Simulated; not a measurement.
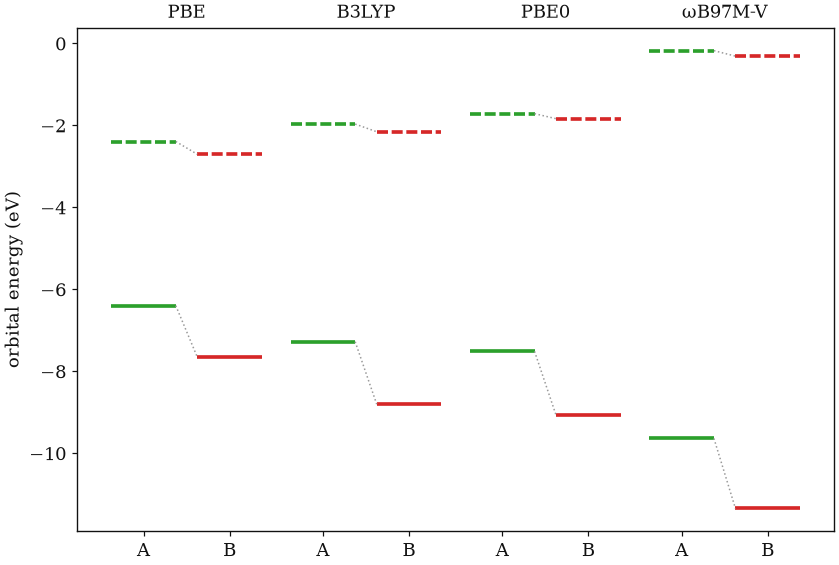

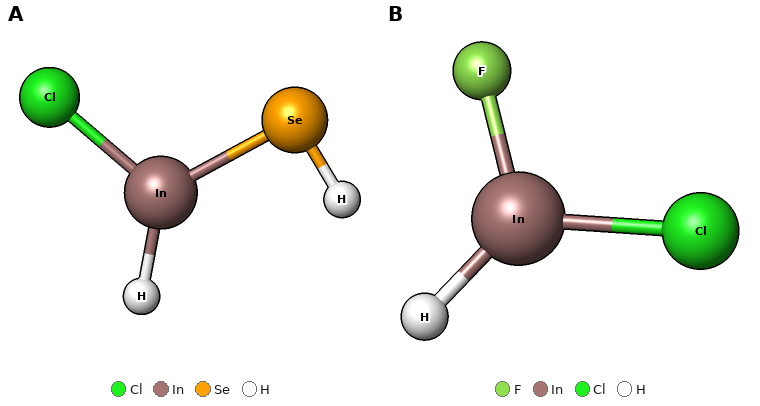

One change: A, InH₂SeCl (SMILES [Cl][InH][SeH]), becomes B, InHClF (SMILES [F][InH][Cl]). SeH on In is replaced by F. HOMO (solid) and LUMO (dashed) computed in def2-TZVPP at PBE0-D4/def2-TZVP geometries, both minima by their frequencies, gas phase.

What does the change do to HOMO and LUMO?

Answer. PBE: the HOMO falls by 1.26 eV, the LUMO falls by 0.31 eV, and the separation goes from 4.01 to 4.95 eV. B3LYP: the HOMO falls by 1.52 eV, the LUMO falls by 0.19 eV, and the separation goes from 5.31 to 6.65 eV. PBE0: the HOMO falls by 1.56 eV, the LUMO falls by 0.12 eV, and the separation goes from 5.80 to 7.24 eV. ωB97M-V: the HOMO falls by 1.71 eV, the LUMO falls by 0.13 eV, and the separation goes from 9.46 to 11.04 eV.

Do the functionals agree on the effect?

Answer. They agree on the direction for both levels; the HOMO shift lies between −1.71 and −1.26 eV and the LUMO shift between −0.31 and −0.12 eV, while the separations themselves differ by up to 6.1 eV between functionals.

Note: core potentials past krypton; spin-orbit coupling is left out, and with In it can shift these values.
